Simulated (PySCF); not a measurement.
# ClGaGeH4 (SMILES [Cl][GaH][GeH3]): levels of theory compared

Wanted: a comparison of 3 runs (B3LYP/def2-SVP, wB97M-V/def2-SVP, SCS-MP2/def2-SVP) of ClGaGeH4. Input form: a Python script.

The calculation is run with PySCF 2.14.0.

## (1) Starting point

ClGaGeH4: 7 atoms, total charge 0, spin state singlet. SMILES: `[Cl][GaH][GeH3]`. The coordinates come from a PBE0-D4/def2-TZVP relaxation.

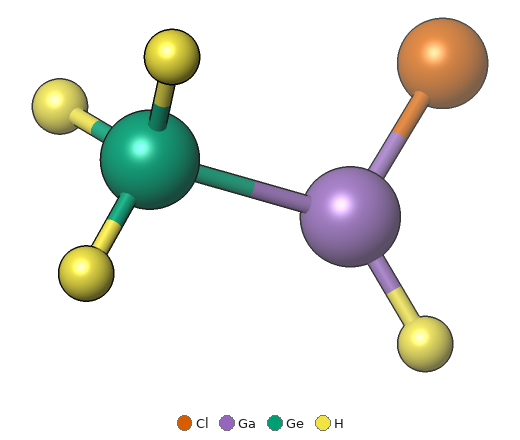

Viewed from a chosen angle; chlorine orange, gallium purple, germanium teal, hydrogen yellow.

## (2) A single-point energy at B3LYP/def2-SVP (run 1)

The input, input.py:

```python
from pyscf import gto, dft

mol = gto.M(
    atom=[
    ('Cl', (-2.162200, -1.405900, 1.317700)),
    ('Ga', (-0.748000, -1.089000, -0.282200)),
    ('Ge', (0.706800, 0.837800, 0.037200)),
    ('H', (-0.853600, -2.142500, -1.433500)),
    ('H', (-0.140700, 2.118900, 0.102100)),
    ('H', (1.471200, 0.697200, 1.363300)),
    ('H', (1.726500, 0.983600, -1.104600)),
],
    basis='def2-svp',
    spin=0,
    max_memory=1860,
    verbose=3,
)

mf = dft.RKS(mol, xc='b3lyp')
mf.grids.level = 5
mf.conv_tol = 1e-10
mf.kernel()
if not mf.converged:
    mf = mf.newton().run(mf.mo_coeff, mf.mo_occ)

e_final = mf.e_tot
print('E(%s) = %.9f' % ('B3LYP', e_final))
```

On the command line:

```sh
$ OMP_NUM_THREADS=1 python input.py
```

Standard output:

```text
converged SCF energy = -4463.97047995943
E(B3LYP) = -4463.970479959
```

Wall time 40 s (1 thread of Intel Xeon at 2.50GHz (Skylake/Cascade Lake), shared host); peak memory 0.55 GiB.

## (3) A single-point energy at wB97M-V/def2-SVP (run 2)

The input, input.py:

```python
# [Cl][GaH][GeH3]
from pyscf import gto, dft

mol = gto.Mole()
mol.atom = '''
Cl    -4.085966    -2.656766     2.490092
Ga    -1.413515    -2.057912    -0.533281
Ge     1.335658     1.583213     0.070298
H     -1.613070    -4.048738    -2.708922
H     -0.265884     4.004141     0.192941
H      2.780165     1.317517     2.576264
H      3.262612     1.858735    -2.087391
'''
mol.max_memory = 1860
mol.basis = 'def2-svp'
mol.verbose = 3
mol.unit = 'bohr'
mol.build()

myscf = dft.RKS(mol, xc='wb97m-v')
myscf.grids.level = 5
myscf.conv_tol = 1e-10
myscf.nlcgrids.level = 1
myscf.kernel()
if not myscf.converged:
    myscf = myscf.newton().run(myscf.mo_coeff, myscf.mo_occ)

e_tot = myscf.e_tot
print(f'total energy: {e_tot:.8f} hartree')
```

On the command line:

```sh
$ OMP_NUM_THREADS=1 python input.py
```

Standard output:

```text
converged SCF energy = -4463.60424978932
total energy: -4463.60424979 hartree
```

Run time: 3.7 min. Hardware: 1 thread of Intel Xeon at 2.50GHz (Skylake/Cascade Lake), shared host; peak memory 0.56 GiB.

## (4) The energy at SCS-MP2/def2-SVP (run 3)

The input, job.py:

```python
from pyscf import gto, mp

mol = gto.M(
    atom='''
Cl  -2.162200  -1.405900   1.317700
Ga  -0.748000  -1.089000  -0.282200
Ge   0.706800   0.837800   0.037200
H   -0.853600  -2.142500  -1.433500
H   -0.140700   2.118900   0.102100
H    1.471200   0.697200   1.363300
H    1.726500   0.983600  -1.104600
''',
    charge=0,
    spin=0,
    basis='def2-svp',
    max_memory=1860,
    verbose=3,
)

hf = mol.RHF()
hf.conv_tol = 1e-10
hf.kernel()
if not hf.converged:
    hf = hf.newton().run(hf.mo_coeff, hf.mo_occ)

pt = mp.MP2(hf, frozen=23).run()
e_final = hf.e_tot + 1.2 * pt.e_corr_os + pt.e_corr_ss / 3
print('Final energy', e_final)
```

On the command line:

```sh
$ OMP_NUM_THREADS=1 python job.py
```

Standard output:

```text
converged SCF energy = -4459.84405241894
E(RMP2) = -4460.42322732689  E_corr = -0.579174907955817
E(SCS-RMP2) = -4460.3940520973  E_corr = -0.54999967836659
Final energy -4460.394052097304
```

It took 8.1 s on 1 thread of Intel Xeon at 2.50GHz (Skylake/Cascade Lake), shared host; peak memory 0.27 GiB.

## (5) Overview of the runs

| run | level | nlc grid | integration grid | frozen core orbitals | energy (Eh) | dipole moment (D) of the reference | HOMO energy (eV) | LUMO energy (eV) | wall time |
| --- | --- | --- | --- | --- | --- | --- | --- | --- | --- |
| 1 | B3LYP/def2-SVP | – | 5 | – | -4463.970480 | 1.75 | -7.48 | -2.18 | 40 s |
| 2 | wB97M-V/def2-SVP | 1 | 5 | – | -4463.604250 | 1.83 | -9.73 | -0.20 | 3.7 min |
| 3 | SCS-MP2/def2-SVP | – | – | 23 | -4460.394052 | 2.09 | -10.34 | 0.81 | 8.1 s |

## (6) Summary of results

| quantity | value |
| --- | --- |
| run 3: total energy | -4460.39405 Eh |
| run 3: dipole moment (Hartree–Fock density) | 2.09 D |
| run 3: HOMO energy (Hartree–Fock orbitals) | -10.34 eV |
| run 3: LUMO energy (Hartree–Fock orbitals) | 0.81 eV |
| run 3: HOMO–LUMO gap (Hartree–Fock orbitals) | 11.15 eV |
| run 3: correlation energy (23 core orbitals frozen) | -550.0 mEh |

**Reading.** Totals of different functionals can't be ranked against each other. All runs together took 4.5 min, the longest 3.7 min.
